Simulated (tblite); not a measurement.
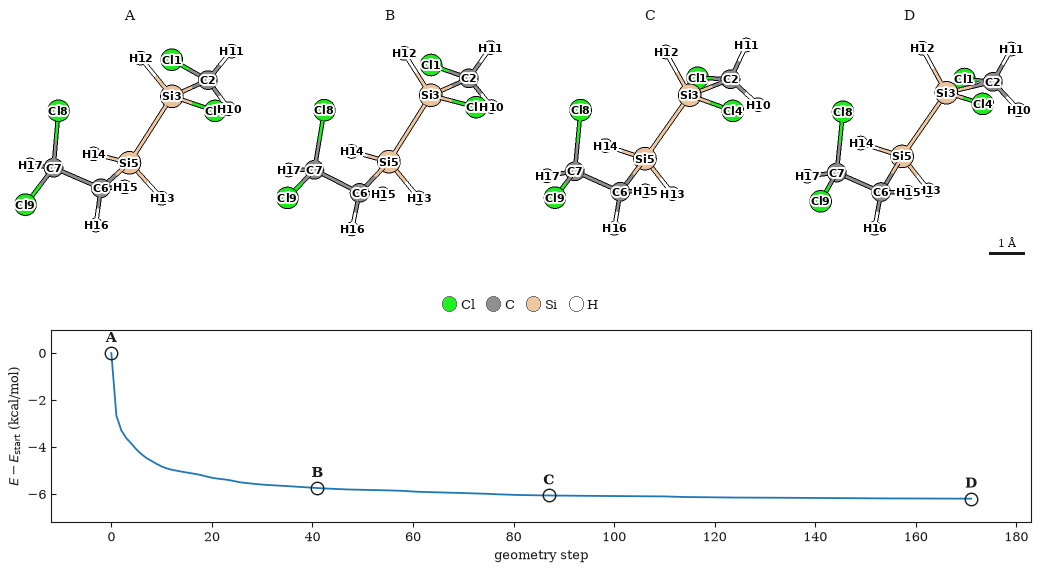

Frames of a relaxation of C$_{3}$H$_{8}$Cl$_{4}$Si$_{2}$, marked on the history of the run. Style: ball-and-stick. Shown from a free direction.

All numbers below come from GFN2-xTB geometry optimisation, gas phase (tblite). 

**What happens along the run?**

The atom that moves furthest after the best rigid fit is Cl1 (0.67 Å). Largest moves by element: Cl 0.67 Å, H 0.60 Å, Si 0.31 Å, C 0.21 Å. Near-neighbour distances that change, for instance: Si5–Cl8 3.622 → 3.221 Å, C2–Si3 1.830 → 1.922 Å, Si5–C6 1.872 → 1.922 Å, Si3–Cl4 2.059 → 2.028 Å. Bond angles that change, for instance: C2–Si3–H12 112.9° → 105.7°, Si5–Si3–H12 110.7° → 117.2°, Si5–C6–H16 105.3° → 111.0°. Among other motions, groups turn about Si3–Si5 by about 25°. After 171 geometry steps the energy has fallen by 6.19 kcal/mol. From step 0 to 41: Cl8 moves most (0.35 Å), energy −5.74 kcal/mol. From step 41 to 87: Cl1 moves most (0.43 Å), energy −0.31 kcal/mol. From step 87 to 171: Cl4 moves most (0.37 Å), energy −0.14 kcal/mol.

Cost: the GFN2-xTB geometry optimisation behind this (17 atoms in its input) needed 4.2 s of wall time on one thread of Arm Neoverse N1, with a peak memory of 0.18 GiB. The host was shared with other jobs, which can slow a run.
